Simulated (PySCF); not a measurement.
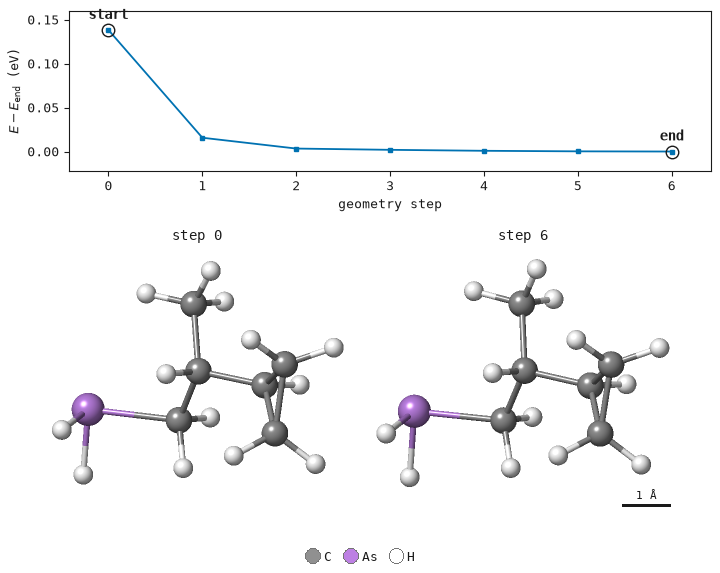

First and last geometry of a relaxation of C6H13As, with the history of the run. Style: ball-and-stick. Shown from a free direction.

The start comes from GFN2-xTB. Its atoms were then displaced at random by about 0.01 Å.

Computed with PBE0-D3(BJ)/def2-SVP geometry optimisation, gas phase (PySCF 2.14.0, density-fitted response routines). 

### Read the history and describe the run.

It converged. The largest move after the best rigid fit is that of an H atom, 0.097 Å. By element the largest moves are H 0.097 Å, As 0.072 Å, C 0.047 Å. Some distances before and after: As–H 1.473 → 1.526 Å, As–C 2.035 → 1.985 Å, C–H 1.061 → 1.101 Å, C–H 1.111 → 1.093 Å. Bond angles that change, for instance: H–C–H 110.8° → 108.0°, C–As–H 92.5° → 95.1°, C–C–H 108.2° → 110.6°. The energy falls by 0.138 eV in 6 geometry steps. Cost: 2.1 min on 1 thread of Arm Neoverse V2, with other jobs on the host.
